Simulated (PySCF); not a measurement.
## Electronic structure of C6H11NOSi (SMILES CCNC(=O)C1=CC[SiH2]1) in real space

Input file:

```
{"job": {"kind": "nmr", "xc": "PBE0", "basis": "pcSseg-1"}, "charge": 0, "multiplicity": 1}
C     -3.335213     0.496870     0.003406
C     -2.441939    -0.621468    -0.524226
N     -1.089722    -0.503336    -0.032941
C     -0.034760    -0.216679    -0.838835
O     -0.138502    -0.110259    -2.048919
C      1.249422    -0.043749    -0.149396
C      1.694689    -0.475395     1.040831
C      3.115749     0.003551     1.126724
Si     2.898489     0.744421    -0.652011
H     -3.402423     0.456356     1.089339
H     -4.335848     0.399319    -0.408522
H     -2.932591     1.464721    -0.285539
H     -2.374558    -0.573820    -1.613509
H     -2.849793    -1.596928    -0.235440
H     -0.951189    -0.523005     0.964205
H      1.195337    -1.067542     1.796207
H      3.831011    -0.809094     1.248546
H      3.277687     0.698527     1.950375
H      2.936496     2.202049    -0.743253
H      3.682513     0.086138    -1.690076
```

Command:

```sh
OMP_NUM_THREADS=1 python probes_run.py task.json out
```

Geometry: GFN2-xTB.

Level of theory: PySCF 2.14.0, PBE0/pcSseg-1, SCF density, gas phase, non-relativistic.

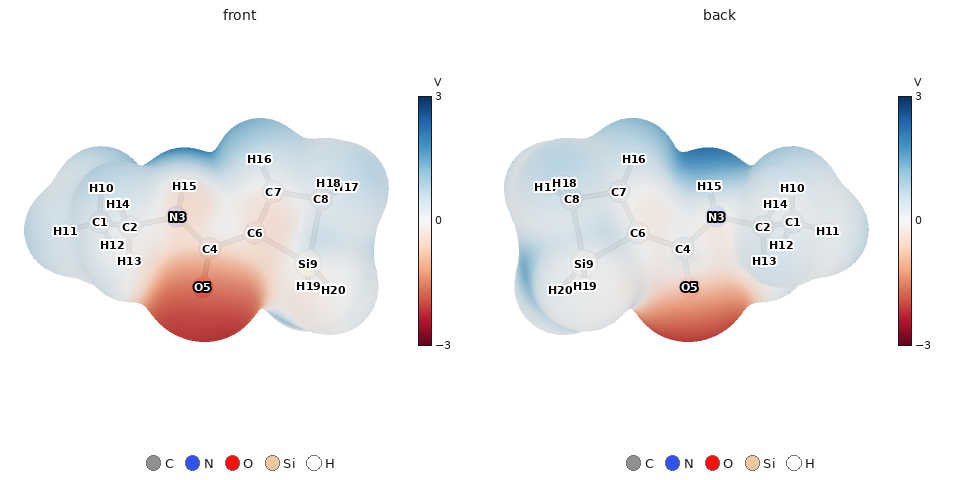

Figure 1. The molecular electrostatic potential painted on the density surface at 0.002 e/bohr³, seen from the front and from behind; red is negative and blue positive.

> Describe the electrostatic potential map.

The most negative region (about −2.1 V) lies over O5, the most positive (about +2.0 V) over H15. O5 is a likely acceptor of a hydrogen bond.

> How polar is the molecule by this calculation?

Its dipole moment is 3.77 D.

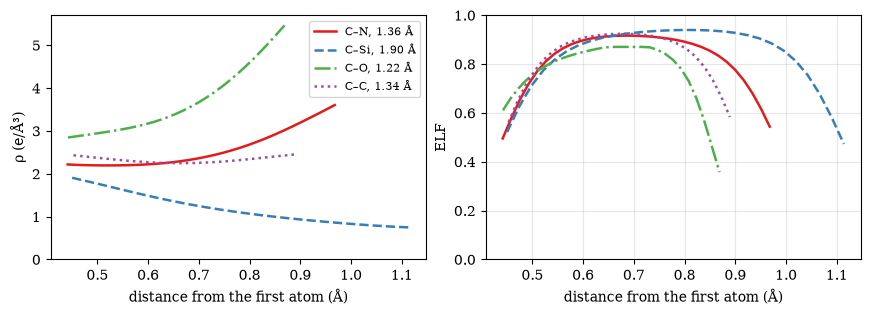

Figure 2. Electron density and electron localisation function along straight lines between neighbouring atoms. The curves leave out the atomic cores.

> What can be read from the curves?

C–N (1.36 Å): ρ is about 2.3 e/Å³ halfway; the ELF peaks at about 0.90 between the atoms, as expected for localised, covalent bonding.
C–Si (1.90 Å): ρ is about 0.88 e/Å³ halfway; the ELF peaks at about 0.95 between the atoms; localised, covalent bonding.
C–O (1.22 Å): ρ is about 3.2 e/Å³ halfway; the ELF peaks at about 0.85 between the atoms; a multiple bond.
C–C (1.34 Å): ρ is about 2.2 e/Å³ halfway; the ELF peaks at about 0.90 between the atoms: a multiple bond.

Time and hardware: the PBE0/pcSseg-1 NMR shielding run behind this (20 atoms in its input) needed 43 s of wall time on one thread of Arm Neoverse V2, with a peak memory of 0.96 GiB. The host was shared with other jobs.
